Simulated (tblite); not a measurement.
## C₂HF₂O₂ (charge −1): geometry relaxation

The run: geometry relaxation of C₂HF₂O₂, charge −1. Method and program: GFN2-xTB geometry optimisation, gas phase (tblite 0.8.0).

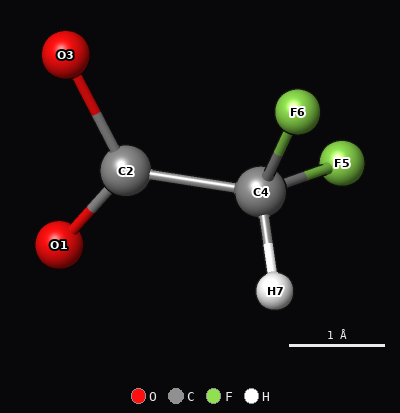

**Figure 1.** The starting structure (ball-and-stick view, seen at a tilt; atoms are numbered from 1 in the order of the input).

**The input**
```
{"job": {"xc": "GFN2-xTB", "basis": "xTB", "kind": "relax"}, "charge": -1, "multiplicity": 1}
O      1.476100     0.389000    -1.190200
C      0.837700    -0.003900    -0.174000
O      1.597700    -0.603200     0.934300
C     -0.626500     0.097100    -0.007800
F     -1.312300    -0.870800    -0.706600
F     -0.987600    -0.090300     1.348300
H     -0.971700     1.101600    -0.312200
```

The first line tells a small driver script what to run in tblite; the rest is the geometry in Å.

Command:
```bash
OMP_NUM_THREADS=1 python <driver script> task.json out
```

**The program's output**
```
step      E/eV     max force
  0    -614.47600    8.727
  1    -615.88675    2.299
  2    -615.89869    3.236
  3    -615.95618    0.951
  4    -615.96446    0.470
  5    -615.97003    0.228
  6    -615.97340    0.219
  7    -615.97522    0.212
  8    -615.97873    0.172
  9    -615.98105    0.141
 10    -615.98239    0.114
 11    -615.98308    0.103
 12    -615.98373    0.092
 13    -615.98436    0.074
 14    -615.98488    0.065
 15    -615.98521    0.055
 16    -615.98537    0.036
 17    -615.98542    0.015
 18    -615.98543    0.011
 19    -615.98544    0.008
 20    -615.98544    0.008
 21    -615.98545    0.006
 22    -615.98545    0.009
 23    -615.98546    0.010
 24    -615.98547    0.013
 25    -615.98549    0.020
 26    -615.98552    0.026
 27    -615.98557    0.027
 28    -615.98565    0.029
 29    -615.98576    0.051
 30    -615.98592    0.064
 31    -615.98608    0.047
 32    -615.98620    0.034
 33    -615.98629    0.036
 34    -615.98640    0.076
 35    -615.98659    0.082
 36    -615.98695    0.119
 37    -615.98747    0.057
 38    -615.98762    0.098
 39    -615.98777    0.043
 40    -615.98786    0.037
 41    -615.98801    0.042
 42    -615.98809    0.037
 43    -615.98818    0.080
 44    -615.98830    0.030
 45    -615.98840    0.034
 46    -615.98852    0.068
 47    -615.98858    0.043
 48    -615.98868    0.036
 49    -615.98864    0.135
 50    -615.98880    0.012
 51    -615.98884    0.014
 52    -615.98885    0.080
 53    -615.98889    0.028
 54    -615.98892    0.024
 55    -615.98899    0.072
 56    -615.98903    0.007
 57    -615.98907    0.010
 58    -615.98898    0.110
 59    -615.98909    0.005
 60    -615.98911    0.005
 61    -615.98876    0.170
 62    -615.98912    0.005
 63    -615.98912    0.005
 64    -615.98896    0.130
 65    -615.98913    0.005
 66    -615.98914    0.005
 67    -615.98872    0.200
 68    -615.98914    0.004
```

**Trajectory as extended XYZ (Å, eV, eV/Å), 12 frames, from step=0 to step=68**
```
7
Properties=species:S:1:pos:R:3:forces:R:3 step=0 energy=-614.47600
O     1.4761    0.3890   -1.1902   -2.0190  -0.3430   1.4110
C     0.8377   -0.0039   -0.1740    7.4270  -2.7820   3.6420
O     1.5977   -0.6032    0.9343   -4.3320   2.9250  -5.1850
C    -0.6265    0.0971   -0.0078   -0.8150  -0.3570   1.3540
F    -1.3123   -0.8708   -0.7066    0.0550   0.5290   0.2870
F    -0.9876   -0.0903    1.3483   -0.0100   0.2830  -1.5390
H    -0.9717    1.1016   -0.3122   -0.3060  -0.2550   0.0300
7
Properties=species:S:1:pos:R:3:forces:R:3 step=6 energy=-615.97340
O     1.4256    0.3923   -1.1788    0.0160  -0.0210   0.0130
C     0.9938   -0.0573   -0.1205   -0.0730   0.0300  -0.0060
O     1.5268   -0.5596    0.8581    0.2130  -0.0340  -0.0370
C    -0.6182    0.0933    0.0213   -0.0350  -0.0100   0.0370
F    -1.3144   -0.8487   -0.6965    0.0140   0.0100  -0.0200
F    -1.0172   -0.0801    1.3171   -0.1590   0.0360   0.0220
H    -0.9830    1.0797   -0.3090    0.0240  -0.0110  -0.0080
7
Properties=species:S:1:pos:R:3:forces:R:3 step=12 energy=-615.98373
O     1.4091    0.3922   -1.1802   -0.0910   0.0150   0.0050
C     1.0018   -0.0605   -0.1133   -0.0010   0.0160  -0.0550
O     1.5755   -0.5654    0.8400   -0.0460  -0.0200   0.0430
C    -0.6221    0.0908    0.0372    0.0570  -0.0070  -0.0080
F    -1.3053   -0.8470   -0.7006    0.0470   0.0100   0.0300
F    -1.0760   -0.0679    1.3202   -0.0160   0.0000  -0.0190
H    -0.9696    1.0775   -0.3117    0.0490  -0.0130   0.0040
7
Properties=species:S:1:pos:R:3:forces:R:3 step=18 energy=-615.98543
O     1.3909    0.3959   -1.1824   -0.0010   0.0040   0.0010
C     0.9971   -0.0609   -0.1118    0.0030  -0.0010   0.0020
O     1.5773   -0.5685    0.8371   -0.0020  -0.0050  -0.0020
C    -0.6175    0.0899    0.0420   -0.0050   0.0000   0.0020
F    -1.2919   -0.8492   -0.6990    0.0020  -0.0020  -0.0060
F    -1.0895   -0.0650    1.3188    0.0040   0.0050   0.0090
H    -0.9529    1.0775   -0.3130   -0.0020  -0.0010  -0.0070
7
Properties=species:S:1:pos:R:3:forces:R:3 step=24 energy=-615.98547
O     1.3901    0.3985   -1.1812    0.0120   0.0040  -0.0010
C     0.9972   -0.0611   -0.1115   -0.0080  -0.0010   0.0090
O     1.5769   -0.5717    0.8362   -0.0010   0.0000  -0.0120
C    -0.6175    0.0901    0.0424   -0.0010   0.0020  -0.0010
F    -1.2907   -0.8499   -0.6988   -0.0020  -0.0080   0.0090
F    -1.0886   -0.0626    1.3200   -0.0030   0.0000  -0.0060
H    -0.9540    1.0764   -0.3153    0.0020   0.0030   0.0020
7
Properties=species:S:1:pos:R:3:forces:R:3 step=30 energy=-615.98592
O     1.3992    0.4450   -1.1568   -0.0130   0.0090   0.0280
C     0.9955   -0.0588   -0.1102    0.0450   0.0030  -0.0450
O     1.5683   -0.6247    0.8101   -0.0270   0.0150   0.0010
C    -0.6179    0.0948    0.0407   -0.0020  -0.0240   0.0040
F    -1.2796   -0.8765   -0.6705   -0.0170   0.0130   0.0000
F    -1.0852   -0.0271    1.3226   -0.0100   0.0090   0.0150
H    -0.9670    1.0670   -0.3442    0.0240  -0.0240  -0.0020
7
Properties=species:S:1:pos:R:3:forces:R:3 step=37 energy=-615.98747
O     1.4158    0.5509   -1.0936    0.0080  -0.0240   0.0070
C     0.9969   -0.0594   -0.1117    0.0220   0.0380   0.0330
O     1.5543   -0.7187    0.7546   -0.0280   0.0120  -0.0480
C    -0.6190    0.0885    0.0346   -0.0150  -0.0100   0.0010
F    -1.2854   -0.9246   -0.6114   -0.0030  -0.0010   0.0140
F    -1.0771    0.0489    1.3257   -0.0030  -0.0170   0.0080
H    -0.9722    1.0340   -0.4064    0.0190   0.0020  -0.0150
7
Properties=species:S:1:pos:R:3:forces:R:3 step=43 energy=-615.98818
O     1.4298    0.6285   -1.0375   -0.0100  -0.0390   0.0690
C     0.9976   -0.0545   -0.1095    0.0160  -0.0190  -0.0300
O     1.5414   -0.7915    0.7011   -0.0200   0.0500  -0.0470
C    -0.6205    0.0861    0.0306   -0.0080  -0.0140  -0.0090
F    -1.2878   -0.9609   -0.5587    0.0220   0.0020   0.0020
F    -1.0712    0.1055    1.3254    0.0020   0.0220  -0.0110
H    -0.9761    1.0064   -0.4596   -0.0020  -0.0010   0.0270
7
Properties=species:S:1:pos:R:3:forces:R:3 step=49 energy=-615.98864
O     1.4481    0.7136   -0.9613   -0.0330  -0.0880   0.0950
C     0.9969   -0.0539   -0.1105    0.0590   0.0020  -0.0050
O     1.5246   -0.8721    0.6315   -0.0420   0.0920  -0.0890
C    -0.6218    0.0828    0.0231   -0.0090  -0.0070   0.0010
F    -1.2837   -1.0037   -0.4966    0.0100   0.0280   0.0190
F    -1.0615    0.1808    1.3194    0.0050  -0.0100  -0.0230
H    -0.9893    0.9721   -0.5139    0.0110  -0.0170   0.0010
7
Properties=species:S:1:pos:R:3:forces:R:3 step=55 energy=-615.98899
O     1.4541    0.7448   -0.9280   -0.0230  -0.0460   0.0500
C     0.9967   -0.0530   -0.1100    0.0310   0.0040  -0.0130
O     1.5193   -0.9002    0.6008   -0.0160   0.0410  -0.0340
C    -0.6225    0.0808    0.0206   -0.0030  -0.0030   0.0000
F    -1.2843   -1.0183   -0.4700    0.0060   0.0140   0.0070
F    -1.0589    0.2090    1.3154    0.0040  -0.0020  -0.0160
H    -0.9911    0.9564   -0.5371    0.0010  -0.0090   0.0050
7
Properties=species:S:1:pos:R:3:forces:R:3 step=61 energy=-615.98876
O     1.4663    0.8108   -0.8529   -0.0500  -0.1250   0.1030
C     0.9969   -0.0523   -0.1094    0.0770   0.0000  -0.0070
O     1.5086   -0.9595    0.5343   -0.0490   0.1230  -0.0920
C    -0.6235    0.0761    0.0139   -0.0080  -0.0060   0.0050
F    -1.2859   -1.0492   -0.4128    0.0170   0.0350   0.0150
F    -1.0511    0.2722    1.3043    0.0080  -0.0070  -0.0380
H    -0.9980    0.9215   -0.5857    0.0050  -0.0210   0.0150
7
Properties=species:S:1:pos:R:3:forces:R:3 step=68 energy=-615.98914
O     1.4611    0.7829   -0.8835    0.0010   0.0030  -0.0020
C     0.9969   -0.0526   -0.1096   -0.0020   0.0000   0.0010
O     1.5132   -0.9344    0.5614    0.0010  -0.0020   0.0010
C    -0.6231    0.0780    0.0166    0.0000   0.0000   0.0000
F    -1.2852   -1.0361   -0.4363    0.0000  -0.0010   0.0000
F    -1.0544    0.2461    1.3086    0.0000   0.0000   0.0010
H    -0.9951    0.9357   -0.5655    0.0000   0.0000   0.0000
```

**Results in brief**

| quantity | value |
| --- | --- |
| outcome | converged |
| total energy | −615.9891 eV |
| hardware | 1 CPU thread, shared host |
| peak memory | 0.18 GiB |

Timing: the GFN2-xTB geometry optimisation behind this (7 atoms in its input) needed 0.19 s of wall time on one thread of Intel Xeon Platinum 8488C. The machine was shared, so the time is rough.
